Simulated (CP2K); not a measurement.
# C2H2O (ethynol), step by step

Aim: energy and gradient (singlet C2H2O, B3LYP/def2-SVP), then energy and gradient (doublet C2H2O+, UB3LYP/def2-SVP), then energy and forces (singlet C2H2O, B3LYP/def2-SVP), then energy and forces (doublet C2H2O+, UB3LYP/def2-SVP), then energy and gradient (singlet C2H2O, B3LYP/def2-SVP), then energy and forces (doublet C2H2O+, UB3LYP/def2-SVP) of C2H2O. The setting varied is the SCF convergence threshold. 

Program for the calculation: CP2K 2026.2.

6 further runs of the same task are left out: 6 set aside as unsound or not needed.

### 1 The structure to begin with

The species is C2H2O (5 atoms), meant as a singlet with charge 0. As SMILES, `C#CO`. The shape is that of a GFN2-xTB optimisation.

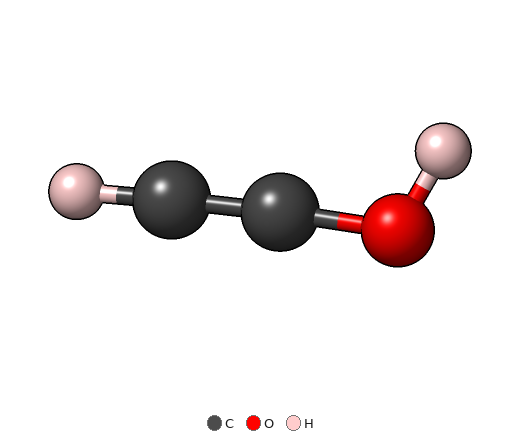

The structure, seen from a chosen angle (carbon dark grey, oxygen red, hydrogen pink).

### 2 Energy and forces at B3LYP/def2-SVP (run 1)

mol.inp reads:

```
&GLOBAL
   PROJECT_NAME mol
   RUN_TYPE ENERGY_FORCE
   PRINT_LEVEL MEDIUM
&END GLOBAL

&FORCE_EVAL
   METHOD QUICKSTEP
   &DFT
      BASIS_SET_FILE_NAME ./def2_svp.basis
      POTENTIAL_FILE_NAME POTENTIAL
      CHARGE 0
      MULTIPLICITY 1
      &QS
         METHOD GAPW
         EPS_DEFAULT 1.0E-10
      &END QS
      &MGRID
         CUTOFF 280
         REL_CUTOFF 50
         NGRIDS 4
      &END MGRID
      &POISSON
         PERIODIC NONE
         POISSON_SOLVER MULTIPOLE
      &END POISSON
      &SCF
         SCF_GUESS ATOMIC
         EPS_SCF 1.0E-05
         MAX_SCF 150
         ADDED_MOS 10
         &DIAGONALIZATION
            ALGORITHM STANDARD
         &END DIAGONALIZATION
         &MIXING
            METHOD DIRECT_P_MIXING
            ALPHA 0.4
         &END MIXING
      &END SCF
      &XC
         &XC_FUNCTIONAL
            &HYB_GGA_XC_B3LYP
            &END HYB_GGA_XC_B3LYP
         &END XC_FUNCTIONAL
         &HF
            FRACTION 0.2
            &SCREENING
               EPS_SCHWARZ 1.0E-09
               SCREEN_ON_INITIAL_P F
            &END SCREENING
            &INTERACTION_POTENTIAL
               POTENTIAL_TYPE COULOMB
            &END INTERACTION_POTENTIAL
            &MEMORY
               MAX_MEMORY 1750
            &END MEMORY
         &END HF
      &END XC
      &PRINT
         &MOMENTS
            PERIODIC F
            REFERENCE COM
            MAX_MOMENT 1
         &END MOMENTS
         &MO ON
            ENERGIES T
            OCCUPATION_NUMBERS T
            NDIGITS 6
            &EACH
               QS_SCF 0
            &END EACH
            ADD_LAST NUMERIC
         &END MO
         &HIRSHFELD OFF
         &END HIRSHFELD
      &END PRINT
   &END DFT
   &SUBSYS
      &CELL
         ABC [angstrom] 10.8 7.3 8.8
         PERIODIC NONE
      &END CELL
      &COORD
         UNIT bohr
         C     -1.9412779     0.0847542    -0.8206703
         C      0.0025511    -0.1019696     0.3166803
         O      2.0712721    -0.3326107     1.6372587
         H     -3.6614011     0.2213436    -1.7810480
         H      3.5288746     0.1284825     0.6477981
      &END COORD
      &TOPOLOGY
         &CENTER_COORDINATES
         &END CENTER_COORDINATES
      &END TOPOLOGY
      &KIND C
         BASIS_SET def2-SVP
         POTENTIAL ALL
      &END KIND
      &KIND O
         BASIS_SET def2-SVP
         POTENTIAL ALL
      &END KIND
      &KIND H
         BASIS_SET def2-SVP
         POTENTIAL ALL
      &END KIND
   &END SUBSYS
   &PRINT
      &FORCES ON
      &END FORCES
   &END PRINT
&END FORCE_EVAL
```

The run is started by

```bash
$ OMP_NUM_THREADS=2 cp2k.psmp mol.inp > mol.out
```

What it wrote:

```text
CP2K| version string:                                       CP2K version 2026.2
[...]
 GLOBAL| Method name                                                        CP2K
[...]
 GLOBAL| Run type                                                   ENERGY_FORCE
[...]
 DFT| Spin restricted Kohn-Sham (RKS) calculation                            RKS
 DFT| Multiplicity                                                             1
[...]
 DFT| Charge                                                                   0
[...]
 FUNCTIONAL| HYB_GGA_XC_B3LYP:
[...]
 QS| Method:                                                                GAPW
[...]
 QS| Density cutoff [a.u.]:                                                140.0
[...]
 QS| Relative density cutoff [a.u.]:                                        25.0
[...]
                             - Atoms:                                          5
[...]
                             - Spherical basis functions:                     52
[...]
 Number of electrons:                                                         22
[...]
     1 P_Mix/Diag. 0.40E+00    2.0     0.46182961      -153.0089987372 -1.53E+02
[...]
    11 DIIS/Diag.  0.15E-04    0.6     0.00000685      -152.4263606960 -4.04E-09
  *** SCF run converged in    11 steps ***
[...]
  Overlap energy of the core charge distribution:               0.00007671686062
  Self energy of the core charge distribution:               -133.95656138370975
  Core Hamiltonian energy:                                    -19.95634269078231
  Hartree energy:                                              45.74734544001407
  Exchange-correlation energy:                                 -6.77992494108890
  Hartree-Fock Exchange energy:                                -3.84666704594867
[...]
                     Mulliken Population Analysis
 #  Atom  Element  Kind  Atomic population                           Net charge
       1     C        1          6.375245                             -0.375245
       2     C        1          5.643628                              0.356372
       3     O        2          8.162493                             -0.162493
       4     H        3          1.031308                             -0.031308
       5     H        3          0.787325                              0.212675
 # Total charge                             22.000000                  0.000000
[...]
  Dipole moment [Debye]
    X=  0.1539671E+01 Y=  0.4288481E+00 Z= -0.8792059E+00  Total=      1.8241442
  Decoupling Energy:                                               0.0000221149
 ENERGY| Total FORCE_EVAL ( QS ) energy [hartree]           -152.426360696121208
 FORCES| Atomic forces [hartree/bohr]
 FORCES|   Atom     x               y               z               |f|
 FORCES|      1 -8.36912242E-03  4.77551638E-04 -4.21066571E-03   9.38082999E-03
 FORCES|      2  2.55709965E-02 -1.85198910E-03  1.34845020E-02   2.89678705E-02
 FORCES|      3 -1.97742849E-03 -1.86713526E-03  6.34267979E-03   6.90115965E-03
 FORCES|      4 -1.92398588E-02  1.89337434E-03 -1.14151425E-02   2.24513366E-02
 FORCES|      5  3.98202758E-03  1.66127582E-03 -3.86097340E-03   5.78994790E-03
 FORCES| Sum    -3.33856387E-05  3.13077442E-04  3.40400174E-04
 FORCES| Total atomic force                                       4.63685631E-04
[...]
```

Run time: 13 s. Hardware: 2 threads of Intel Xeon Platinum 8488C (Sapphire Rapids), shared host; peak memory 0.67 GiB.

### 3 The doublet cation: energy and gradient at UB3LYP/def2-SVP (run 2)

job.inp reads:

```
&GLOBAL
  PROJECT job
  RUN_TYPE ENERGY_FORCE
  PRINT_LEVEL MEDIUM
&END

&FORCE_EVAL
  METHOD Quickstep
  &DFT
    BASIS_SET_FILE_NAME ./def2_svp.basis
    POTENTIAL_FILE_NAME POTENTIAL
    CHARGE 1
    MULTIPLICITY 2
    SPIN_POLARIZED T
    &QS
      METHOD GAPW
      EPS_DEFAULT 1.0E-10
    &END
    # plane-wave cutoff in Ry
    &MGRID
      CUTOFF 280
      REL_CUTOFF 50
      NGRIDS 4
    &END
    &POISSON
      PERIODIC NONE
      POISSON_SOLVER MULTIPOLE
    &END
    &SCF
      SCF_GUESS ATOMIC
      EPS_SCF 1.0E-05
      MAX_SCF 40
      &OT
        MINIMIZER CG
        PRECONDITIONER FULL_ALL
      &END
      &OUTER_SCF
        EPS_SCF 1.0E-05
        MAX_SCF 10
      &END
    &END
    &XC
      &XC_FUNCTIONAL
        &HYB_GGA_XC_B3LYP
        &END
      &END
      &HF
        FRACTION 0.2
        &SCREENING
          EPS_SCHWARZ 1.0E-09
        &END
        &MEMORY
          MAX_MEMORY 1750
        &END
      &END
    &END
    &PRINT
      &MOMENTS
        PERIODIC F
        REFERENCE COM
        MAX_MOMENT 1
      &END
      &MO_CUBES
        NLUMO 3
        NHOMO -1
        WRITE_CUBE F
      &END
      &HIRSHFELD OFF
      &END
    &END
  &END
  # atoms, cell and kinds
  &SUBSYS
    &CELL
      ABC 10.8 7.3 8.8
      PERIODIC NONE
    &END
    &COORD
      UNIT bohr
      C     -1.9412779     0.0847542    -0.8206703
      C      0.0025511    -0.1019696     0.3166803
      O      2.0712721    -0.3326107     1.6372587
      H     -3.6614011     0.2213436    -1.7810480
      H      3.5288746     0.1284825     0.6477981
    &END
    &TOPOLOGY
      &CENTER_COORDINATES
      &END
    &END
    &KIND C
      BASIS_SET def2-SVP
      POTENTIAL ALL
    &END
    &KIND O
      BASIS_SET def2-SVP
      POTENTIAL ALL
    &END
    &KIND H
      BASIS_SET def2-SVP
      POTENTIAL ALL
    &END
  &END
  &PRINT
    &FORCES ON
    &END
  &END
&END
```

The run is started by

```bash
$ OMP_NUM_THREADS=2 cp2k.psmp -i job.inp > job.out 2>&1
```

What it wrote (excerpt; [...] marks lines left out):

```text
CP2K| version string:                                       CP2K version 2026.2
[...]
 GLOBAL| Method name                                                        CP2K
[...]
 GLOBAL| Run type                                                   ENERGY_FORCE
[...]
 DFT| Spin unrestricted (spin-polarized) Kohn-Sham calculation               UKS
 DFT| Multiplicity                                                             2
[...]
 DFT| Charge                                                                   1
[...]
 FUNCTIONAL| HYB_GGA_XC_B3LYP:
[...]
 QS| Method:                                                                GAPW
[...]
 QS| Density cutoff [a.u.]:                                                140.0
[...]
 QS| Relative density cutoff [a.u.]:                                        25.0
[...]
                             - Atoms:                                          5
[...]
                             - Spherical basis functions:                     52
[...]
 Number of electrons:                                                         11
[...]
     1 OT CG       0.15E+00    1.9     0.19681526      -143.3643462674 -1.43E+02
[...]
    37 OT CG       0.54E+00    1.1     0.00000822      -152.0596951089 -6.24E-08
  *** SCF run converged in    37 steps ***
[...]
  Overlap energy of the core charge distribution:               0.00007671686062
  Self energy of the core charge distribution:               -133.95656138370975
  Core Hamiltonian energy:                                    -20.38463379373371
  Hartree energy:                                              46.19553178831864
  Exchange-correlation energy:                                 -6.48902091578858
  Hartree-Fock Exchange energy:                                -3.78158571966779
[...]
                     Mulliken Population Analysis
 #  Atom  Element  Kind  Atomic population (alpha,beta) Net charge  Spin moment
       1     C        1         3.299837     2.688981     0.011182     0.610856
       2     C        1         2.803289     2.652699     0.544012     0.150590
       3     O        2         4.114404     3.845448     0.040148     0.268957
       4     H        3         0.430324     0.453551     0.116125    -0.023227
[...]
  Dipole moment [Debye]
    X= -0.1733718E+00 Y=  0.6608892E+00 Z= -0.2081615E+01  Total=      2.1908799
[...]
 HOMO - LUMO gap [eV] :    3.015160
[...]
 ENERGY| Total FORCE_EVAL ( QS ) energy [hartree]           -152.059695133188086
[...]
```

Run time: 70 s. Hardware: 2 threads of Intel Xeon Platinum 8488C (Sapphire Rapids), shared host; peak memory 0.76 GiB.

Runs 3 to 5 aren't shown in full; the table further down has their settings and results.

### 4 The doublet cation: energy and forces at UB3LYP/def2-SVP (run 6)

molecule.inp reads:

```
&GLOBAL
   PROJECT_NAME molecule
   RUN_TYPE ENERGY_FORCE
   PRINT_LEVEL MEDIUM
&END GLOBAL

&FORCE_EVAL
   METHOD QUICKSTEP
   &DFT
      BASIS_SET_FILE_NAME ./def2_svp.basis
      POTENTIAL_FILE_NAME POTENTIAL
      CHARGE 1
      MULTIPLICITY 2
      UNRESTRICTED_KOHN_SHAM T
      &QS
         METHOD GAPW
         EPS_DEFAULT 1.0E-10
      &END QS
      &MGRID
         CUTOFF 280
         REL_CUTOFF 50
         NGRIDS 4
      &END MGRID
      &POISSON
         PERIODIC NONE
         POISSON_SOLVER MULTIPOLE
      &END POISSON
      &SCF
         SCF_GUESS ATOMIC
         EPS_SCF 1.0E-08
         MAX_SCF 40
         &OT
            MINIMIZER CG
            PRECONDITIONER FULL_ALL
         &END OT
         &OUTER_SCF
            EPS_SCF 1.0E-08
            MAX_SCF 10
         &END OUTER_SCF
      &END SCF
      &XC
         &XC_FUNCTIONAL
            &HYB_GGA_XC_B3LYP
            &END HYB_GGA_XC_B3LYP
         &END XC_FUNCTIONAL
         &HF
            FRACTION 0.2
            &SCREENING
               EPS_SCHWARZ 1.0E-09
            &END SCREENING
            &MEMORY
               MAX_MEMORY 1750
            &END MEMORY
         &END HF
      &END XC
      &PRINT
         &MOMENTS
            PERIODIC F
            REFERENCE COM
            MAX_MOMENT 1
         &END MOMENTS
         &MO_CUBES
            NLUMO 3
            NHOMO -1
            WRITE_CUBE F
         &END MO_CUBES
         &HIRSHFELD OFF
         &END HIRSHFELD
      &END PRINT
   &END DFT
   &SUBSYS
      &CELL
         ABC 10.8 7.3 8.8
         PERIODIC NONE
      &END CELL
      &COORD
         UNIT bohr
         C     -1.9412779     0.0847542    -0.8206703
         C      0.0025511    -0.1019696     0.3166803
         O      2.0712721    -0.3326107     1.6372587
         H     -3.6614011     0.2213436    -1.7810480
         H      3.5288746     0.1284825     0.6477981
      &END COORD
      &TOPOLOGY
         &CENTER_COORDINATES
         &END CENTER_COORDINATES
      &END TOPOLOGY
      &KIND C
         BASIS_SET def2-SVP
         POTENTIAL ALL
      &END KIND
      &KIND O
         BASIS_SET def2-SVP
         POTENTIAL ALL
      &END KIND
      &KIND H
         BASIS_SET def2-SVP
         POTENTIAL ALL
      &END KIND
   &END SUBSYS
   &PRINT
      &FORCES ON
      &END FORCES
   &END PRINT
&END FORCE_EVAL
```

The run is started by

```bash
$ OMP_NUM_THREADS=2 cp2k.psmp -i molecule.inp > molecule.out 2>&1
```

What it wrote (excerpt; [...] marks lines left out):

```text
CP2K| version string:                                       CP2K version 2026.2
[...]
 GLOBAL| Method name                                                        CP2K
[...]
 GLOBAL| Run type                                                   ENERGY_FORCE
[...]
 DFT| Spin unrestricted (spin-polarized) Kohn-Sham calculation               UKS
 DFT| Multiplicity                                                             2
[...]
 DFT| Charge                                                                   1
[...]
 FUNCTIONAL| HYB_GGA_XC_B3LYP:
[...]
 QS| Method:                                                                GAPW
[...]
 QS| Density cutoff [a.u.]:                                                140.0
[...]
 QS| Relative density cutoff [a.u.]:                                        25.0
[...]
                             - Atoms:                                          5
[...]
                             - Spherical basis functions:                     52
[...]
 Number of electrons:                                                         11
[...]
     1 OT CG       0.15E+00    2.6     0.19681526      -143.3643462674 -1.43E+02
[...]
    24 OT CG       0.62E+00    1.1     8.2083E-09      -152.0596951600  1.04E-11
  *** SCF run converged in    24 steps ***
[...]
  Overlap energy of the core charge distribution:               0.00007671686062
  Self energy of the core charge distribution:               -133.95656138370975
  Core Hamiltonian energy:                                    -20.38441100458829
  Hartree energy:                                              46.19531605895766
  Exchange-correlation energy:                                 -6.48905319176956
  Hartree-Fock Exchange energy:                                -3.78159492602851
[...]
                     Mulliken Population Analysis
 #  Atom  Element  Kind  Atomic population (alpha,beta) Net charge  Spin moment
       1     C        1         3.299929     2.688839     0.011232     0.611090
       2     C        1         2.803218     2.652812     0.543971     0.150406
       3     O        2         4.114395     3.845445     0.040160     0.268951
       4     H        3         0.430308     0.453580     0.116112    -0.023272
[...]
  Dipole moment [Debye]
    X= -0.1732903E+00 Y=  0.6608206E+00 Z= -0.2081516E+01  Total=      2.1907579
[...]
 HOMO - LUMO gap [eV] :    3.015205
[...]
 ENERGY| Total FORCE_EVAL ( QS ) energy [hartree]           -152.059695159954003
[...]
```

Run time: 1.9 min. Hardware: 2 threads of Intel Xeon Platinum 8488C (Sapphire Rapids), shared host; peak memory 0.76 GiB.

### 5 The series

| run | level | SCF convergence threshold | iteration cap | partner | energy (Eh) | HOMO energy (eV) | LUMO energy (eV) | largest force (eV/Å) | wall time |
| --- | --- | --- | --- | --- | --- | --- | --- | --- | --- |
| 1 | B3LYP/def2-SVP | 1e-05 | 150 | base | -152.426361 | -6.84 | 0.63 | 1.490 | 13 s |
| 2 | UB3LYP/def2-SVP | 1e-05 | 40 | cation | -152.059695 | -16.12 | -13.11 | 8.580 | 70 s |
| 3 | B3LYP/def2-SVP | 1e-06 | 150 | base | -152.426361 | -6.84 | 0.63 | 1.490 | 19 s |
| 4 | UB3LYP/def2-SVP | 1e-06 | 40 | cation | -152.059695 | -16.12 | -13.11 | 8.581 | 96 s |
| 5 | B3LYP/def2-SVP | 1e-08 | 150 | base | -152.426361 | -6.84 | 0.63 | 1.490 | 17 s |
| 6 | UB3LYP/def2-SVP | 1e-08 | 40 | cation | -152.059695 | -16.12 | -13.11 | 8.581 | 1.9 min |

### 6 Results

| quantity | value |
| --- | --- |
| doublet cation, run 6: total energy | -152.05970 Eh |
| doublet cation, run 6: HOMO energy (highest over α and β) | -16.12 eV |
| doublet cation, run 6: LUMO energy (lowest over α and β) | -13.11 eV |
| doublet cation, run 6: ⟨S²⟩ | 0.754 |
| doublet cation, run 6: largest force on an atom | 8.581 eV/Å |
| vertical ionisation energy (to the doublet cation) | 9.977 eV |

**Reading.** Removing an electron at fixed nuclei costs 9.98 eV (963 kJ/mol). The negative HOMO energy of the first species, 6.84 eV, lies 3.14 eV below that difference. All runs together took 5.4 min, the longest 1.9 min.
